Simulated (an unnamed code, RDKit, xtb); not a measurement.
# Isomers of C6H9OP, a sample narrowed down, part 2 of 2

Which of a sample of isomers of C6H9OP is the most stable in the gas at 298.15 K, and what are its properties? The sample is small against all isomers, and the most stable one of this formula need not be in it.

xtb, the unnamed code and PySCF; isolated molecules. Earlier steps stand in the parts before.

**9. The final energy**

Each finalist gets a single point at CCSD(T)/def2-SVP + MP2/def2-TZVPP - MP2/def2-SVP.

c403a, CCSD(T)/def2-SVP:

input.yaml reads:

```yaml
basis:
  gaussian:
    orbitals: def2-SVP
crystal:
  periodic: [false, false, false]
  atoms:
    - {symbol: C, position_ang: [-1.923791, 1.346970, -0.961694]}
    - {symbol: C, position_ang: [-2.026315, 0.455799, 0.280204]}
    - {symbol: C, position_ang: [-1.265410, -0.819568, 0.150673]}
    - {symbol: C, position_ang: [-0.957915, -2.772785, -0.953211]}
    - {symbol: C, position_ang: [-1.387904, -3.695421, -2.036192]}
    - {symbol: C, position_ang: [0.042618, -2.862315, -0.030289]}
    - {symbol: O, position_ang: [-1.690042, -1.628614, -0.853846]}
    - {symbol: P, position_ang: [0.081132, -1.430306, 1.035459]}
    - {symbol: H, position_ang: [-2.297788, 0.818094, -1.851452]}
    - {symbol: H, position_ang: [-2.516039, 2.266275, -0.835299]}
    - {symbol: H, position_ang: [-0.877618, 1.632912, -1.151990]}
    - {symbol: H, position_ang: [-1.651643, 0.986680, 1.169664]}
    - {symbol: H, position_ang: [-3.089020, 0.219791, 0.478544]}
    - {symbol: H, position_ang: [-0.741844, -4.582504, -2.055107]}
    - {symbol: H, position_ang: [-1.336284, -3.202625, -3.021074]}
    - {symbol: H, position_ang: [-2.429958, -4.023878, -1.888132]}
    - {symbol: H, position_ang: [0.718949, -3.716765, 0.025502]}
correlation:
  method: ccsd_t
  frozen_orbitals: {P: 5, H: 0, O: 1, C: 1}
```

Launch:

```sh
$ dft run input.yaml --threads 2 --pin off --max-ram 5220MiB --events-out events.jsonl --progress --plain --runs-dir runs
```

Standard output (excerpt; [...] marks lines left out):

```text
Warning: RAYON_NUM_THREADS=2 ignored (pool sized by the plan → 2); use --threads N
Functional definition: HF
  name "HF"
[...]
1639 factors; integrals over basis functions are off by at most 1.4e-3 eV
[...]
mean field -17624.53749201 eV, -647.6898064908 hartree, gradient 1.6e-6 eV, S^2 0.000000; 0 other end points of the search recorded, 0 dependent functions left out; unrestricted orbitals would lower it
12 core orbitals not correlated: weight in the atoms' cores, before any rotation towards them, 1.000 or more for the frozen orbitals, at most 0.000 for the correlated occupied ones
reference -17624.53749201 eV, -647.6898064908 hartree; 22, 22 occupied and 127, 127 virtual orbitals, 1639 factors
second order -30.54513368 eV of doubles, -0.00000000 eV of singles
cycle   1  -31.14989239 eV  change   -6.0e-1 eV  update   1.4e-1
[...]
cycle   9  -32.25830381 eV  change   -3.5e-5 eV  update   5.2e-5
perturbative correction -1.27367755 eV, -0.0468067865 hartree
Total energy: -17658.06947337 eV, -648.9220840769 hartree
```

Run time: 79 s. Hardware: 2 threads of Intel Xeon at 2.70GHz, shared host; peak memory 1.8 GiB.

**10. c403a at MP2/def2-TZVPP**

Changes to input.yaml since step 9:

```diff
@@ -1,4 +1 @@
-basis:
-  gaussian:
-    orbitals: def2-SVP
 crystal:
@@ -23,4 +20,7 @@
     - {symbol: H, position_ang: [0.718949, -3.716765, 0.025502]}
+basis:
+  gaussian:
+    orbitals: def2-TZVPP
 correlation:
-  method: ccsd_t
+  method: mp2
   frozen_orbitals: {P: 5, H: 0, O: 1, C: 1}
```

Launch:

```sh
$ dft run input.yaml --threads 2 --pin off --max-ram 5220MiB --events-out events.jsonl --progress --plain --runs-dir runs
```

Standard output:

```text
Warning: RAYON_NUM_THREADS=2 ignored (pool sized by the plan → 2); use --threads N
[... 2 set-up lines as earlier in the session ...]
  exchange = exact_x
  correlation = 0
2306 factors; integrals over basis functions are off by at most 1.0e-3 eV
mean field evaluation 1: about -17631.4735 eV, gradient 4.2e1 eV
mean field evaluation 2: about -17632.0388 eV, gradient 4.2e1 eV
mean field evaluation 4: about -17636.9953 eV, gradient 6.0e0 eV
mean field evaluation 8: about -17637.1128 eV, gradient 5.5e-1 eV
mean field evaluation 16: about -17637.1146 eV, gradient 3.0e-6 eV
mean field -17637.11462893 eV, -648.1520077474 hartree, gradient 3.0e-6 eV, S^2 0.000000; 0 other end points of the search recorded, 0 dependent functions left out; unrestricted orbitals would lower it
12 core orbitals not correlated: weight in the atoms' cores, before any rotation towards them, 1.000 or more for the frozen orbitals, at most 0.000 for the correlated occupied ones
reference -17637.11462893 eV, -648.1520077474 hartree; 22, 22 occupied and 351, 351 virtual orbitals, 2306 factors
second order -37.51090233 eV of doubles, -0.00000000 eV of singles
Total energy: -17674.62553125 eV, -649.5305079821 hartree
```

Wall time 31 s (2 threads of Intel Xeon at 2.70GHz, shared host); peak memory 1.6 GiB.

**11. c407a at CCSD(T)/def2-SVP**

input.yaml reads:

```yaml
crystal:
  periodic: [false, false, false]
  atoms:
    - {symbol: C, position_ang: [1.390177, 1.045613, -0.473745]}
    - {symbol: C, position_ang: [1.840628, 0.373112, -3.178480]}
    - {symbol: C, position_ang: [-0.750057, 0.280902, -2.113502]}
    - {symbol: C, position_ang: [-2.078785, 0.499852, -2.391542]}
    - {symbol: C, position_ang: [-2.757521, -0.742882, -2.194280]}
    - {symbol: C, position_ang: [-1.794908, -1.635898, -1.808892]}
    - {symbol: O, position_ang: [-0.582767, -1.035944, -1.755480]}
    - {symbol: P, position_ang: [0.680740, 1.400932, -2.153702]}
    - {symbol: H, position_ang: [1.491273, -0.035379, -0.287440]}
    - {symbol: H, position_ang: [0.739322, 1.484281, 0.297840]}
    - {symbol: H, position_ang: [2.380402, 1.521606, -0.394972]}
    - {symbol: H, position_ang: [1.910931, -0.662800, -2.810493]}
    - {symbol: H, position_ang: [2.840837, 0.834064, -3.158179]}
    - {symbol: H, position_ang: [1.492590, 0.361087, -4.222569]}
    - {symbol: H, position_ang: [-2.509717, 1.450680, -2.702005]}
    - {symbol: H, position_ang: [-3.819200, -0.949292, -2.320879]}
    - {symbol: H, position_ang: [-1.815031, -2.692264, -1.547517]}
basis:
  gaussian:
    orbitals: def2-SVP
correlation:
  method: ccsd_t
  frozen_orbitals: {P: 5, H: 0, O: 1, C: 1}
```

Launch:

```sh
$ dft run input.yaml --threads 2 --pin off --max-ram 5220MiB --events-out events.jsonl --progress --plain --runs-dir runs
```

Standard output (excerpt; [...] marks lines left out):

```text
Warning: RAYON_NUM_THREADS=2 ignored (pool sized by the plan → 2); use --threads N
[... 2 set-up lines as earlier in the session ...]
[...]
1635 factors; integrals over basis functions are off by at most 1.4e-3 eV
[...]
mean field -17624.35222797 eV, -647.6829981628 hartree, gradient 2.3e-6 eV, S^2 0.000000; 0 other end points of the search recorded, 0 dependent functions left out; unrestricted orbitals would lower it
12 core orbitals not correlated: weight in the atoms' cores, before any rotation towards them, 1.000 or more for the frozen orbitals, at most 0.000 for the correlated occupied ones
reference -17624.35222797 eV, -647.6829981628 hartree; 22, 22 occupied and 127, 127 virtual orbitals, 1635 factors
second order -30.30588808 eV of doubles, -0.00000000 eV of singles
cycle   1  -30.98655788 eV  change   -6.8e-1 eV  update   1.4e-1
[...]
cycle   9  -32.06590419 eV  change   -1.7e-6 eV  update   4.6e-5
perturbative correction -1.23478629 eV, -0.0453775591 hartree
Total energy: -17657.65291845 eV, -648.9067759659 hartree
```

Run time: 78 s. Hardware: 2 threads of Intel Xeon at 2.70GHz, shared host; peak memory 1.8 GiB.

For c403a, c407a, c424a the log finds that unrestricted Hartree-Fock orbitals lie lower, a sign to watch the closed-shell reference there.

**12. Free energies and the winner**

Energies in kcal/mol from c424a; G adds the thermal terms to the CCSD(T)/def2-SVP + MP2/def2-TZVPP - MP2/def2-SVP energy. The columns left of the relaxed level are at the tight-binding geometries.

```tsv
label	SMILES	spin	GFN2-xTB	HF/STO-3G	r2SCAN-D4/def2-SVP	r2SCAN-D4/def2-SVP, relaxed	HF/def2-SVP	MP2/def2-SVP	CCSD(T)/def2-SVP + MP2/def2-TZVPP - MP2/def2-SVP	G	share at equilibrium	T1
c424a	CC1=C[PH](=O)C=C1C	singlet	0.0	0.0	0.0	0.0	0.0	0.0	0.0	0.0	100.0 %	0.014
c403a	CCc1oc(C)cp1	singlet	12.4	-105.1	-10.6	-9.9	-4.2	-11.5	7.5	9.2	< 0.1 %	0.013
c407a	CP(C)c1ccco1	singlet	19.1	-104.6	-1.8	-2.9	0.1	-1.7	12.2	12.3	< 0.1 %	0.012
c334b	O=C=PC1CCCC1	singlet	29.3	-94.2	-2.4	-1.5	6.1	-5.5	14.0	16.8	< 0.1 %	0.014
```

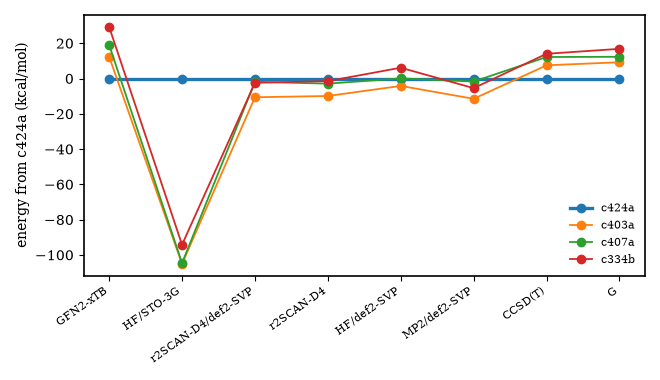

The finalists at each level, measured from c424a.

Lowest found: c424a, `CC1=C[PH](=O)C=C1C`, a singlet. Some bond lengths: C1–C2 1.495 Å, C2–C3 1.353 Å, C2–C5 1.504 Å, C4–C5 1.353 Å, C5–C6 1.495 Å, C3–P8 1.813 Å, C4–P8 1.813 Å, O7–P8 1.499 Å, C1–H9 1.103 Å, C1–H10 1.103 Å, C1–H11 1.098 Å, C3–H12 1.092 Å, P8–H13 1.437 Å, C4–H14 1.092 Å, C6–H15 1.103 Å, C6–H16 1.103 Å. Some angles: C1–C2–C3 125.4°, C1–C2–C5 120.5°, C3–C2–C5 114.1°, C2–C3–P8 109.9°, C2–C5–C4 114.1°, C2–C5–C6 120.5°, C4–C5–C6 125.4°, C5–C4–P8 109.9°, C3–P8–C4 92.0°, C3–P8–O7 121.1°.

```xyz
17

C    -1.7807    0.0870   -2.2745
C    -1.4120   -0.4981   -0.9488
C    -0.9912    0.2037    0.1290
C    -1.1333   -2.3705    0.5240
C    -1.4936   -1.9820   -0.7212
C    -1.9445   -2.8935   -1.8175
O    -1.1654   -0.6873    2.8704
P    -0.6199   -0.9285    1.4955
H    -1.1511   -0.3255   -3.0809
H    -2.8243   -0.1550   -2.5376
H    -1.6697    1.1797   -2.2742
H    -0.8712    1.2889    0.1607
H     0.8127   -1.0187    1.4230
H    -1.1303   -3.4029    0.8806
H    -2.9593   -2.6294   -2.1599
H    -1.2860   -2.8124   -2.6988
H    -1.9534   -3.9412   -1.4881
```

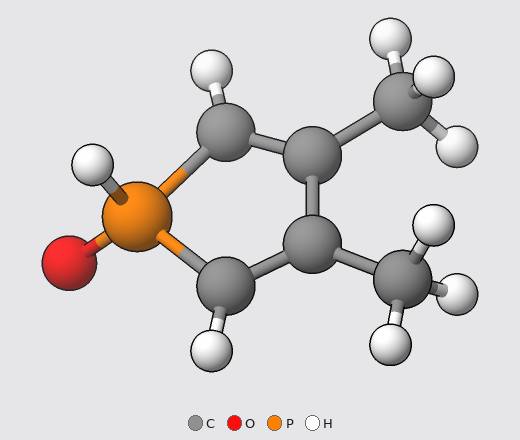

The lowest structure found, seen from a chosen angle (carbon grey, oxygen red, phosphorus orange, hydrogen white).

**13. Results**

What follows sums up all 2 parts.

| quantity | value |
| --- | --- |
| lowest structure found | CC1=C[PH](=O)C=C1C, singlet |
| next finalist | CCc1oc(C)cp1, singlet, 9.2 kcal/mol higher in G |
| share at equilibrium, among the finalists | 100.0 % |
| funnel | 37 starts, 34 minima at GFN2-xTB, 9 screening runs, 4 relaxed, 4 ranked |

In words: The search ends on `CC1=C[PH](=O)C=C1C`. Among the finalists first place is clear (9.2 kcal/mol); structures outside the list aren't covered. GFN2-xTB already puts its bonding pattern lowest among the structures in one piece; HF/STO-3G, r2SCAN-D4/def2-SVP, r2SCAN-D4/def2-SVP, relaxed, HF/def2-SVP and MP2/def2-SVP favour the singlet CCc1oc(C)cp1. One minimum inside the window was never screened. The search is not exhaustive (a finite list of starts, one conformer a finalist), so a lower isomer can't be ruled out. Only 14 drawn patterns were tried, so whole families of isomers are missing, and the result ranks this sample alone. The lowest isomer need not be the one that is made and kept in a bottle, which depends on barriers.
